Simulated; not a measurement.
CHAlBP (charge +1, doublet)

```yaml
atoms:
  - { symbol: C, position_ang: [-0.0619, 0.7708, -0.8827] }
  - { symbol: Al, position_ang: [0.2109, 2.0934, -2.3808] }
  - { symbol: B, position_ang: [-0.5173, -0.5996, -0.6161] }
  - { symbol: P, position_ang: [0.0841, 0.5524, 0.7891] }
  - { symbol: H, position_ang: [-0.9397, -1.6831, -0.8696] }
```

Geometry: PBE0-D3(BJ)/def2-SVP.

Theory: isolated molecule in a Gaussian basis; Kohn-Sham density functional theory, functional PBE0.

### What can the converged electron density, electron localisation function and spin density tell about the bonding?

C–B (1.47 Å): ρ at the midpoint is about 1.5 e/Å³; the ELF peaks at about 0.90 between the atoms; a covalent bond.
C–P (1.69 Å): ρ at the midpoint is about 1.3 e/Å³; the ELF peaks at about 0.85 between the atoms, as expected for localised, covalent bonding.
B–P (1.91 Å): ρ at the midpoint is about 0.91 e/Å³; the ELF peaks at about 0.75 between the atoms.
C–Al (2.02 Å): ρ is about 0.59 e/Å³ halfway; the ELF peaks at about 0.90 between the atoms (a polar covalent bond).
The unpaired spin (1 electron) lies mostly on Al2 (about 0.4), P4 (about 0.2), C1 (about 0.2) and B3 (about 0.1), in electrons by Hirshfeld's partition.

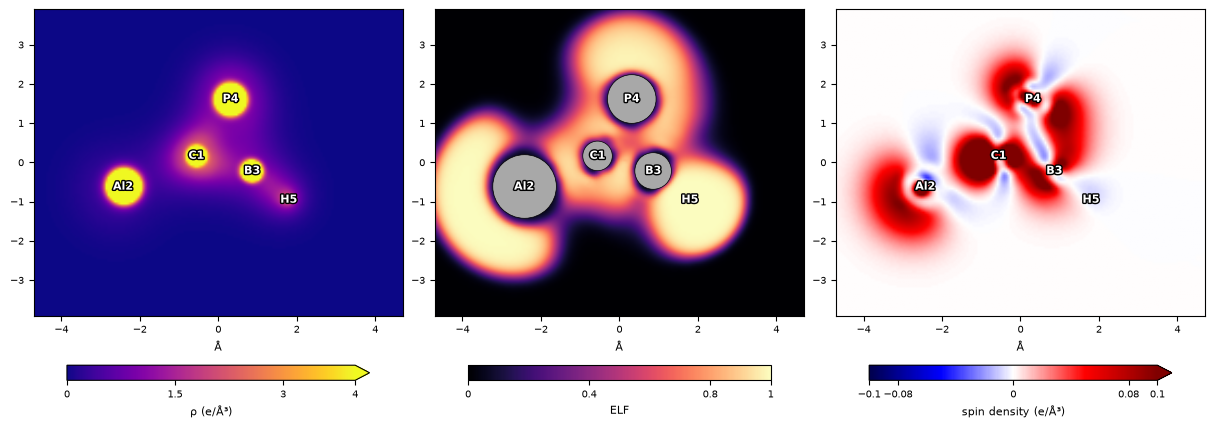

Computed electron density, electron localisation function and spin density on the molecular plane, in this order. Grey discs cover the atomic cores in the ELF map. 

The run behind this (5 atoms in its input) needed 6.3 s of wall time on one thread of Intel Xeon 6975P-C (Granite Rapids). The command was `dft run input.yaml --threads 1 --pin off --max-ram 2610MiB --events-out events.jsonl --progress --plain --runs-dir runs`. The host was shared, and the program was a development build.
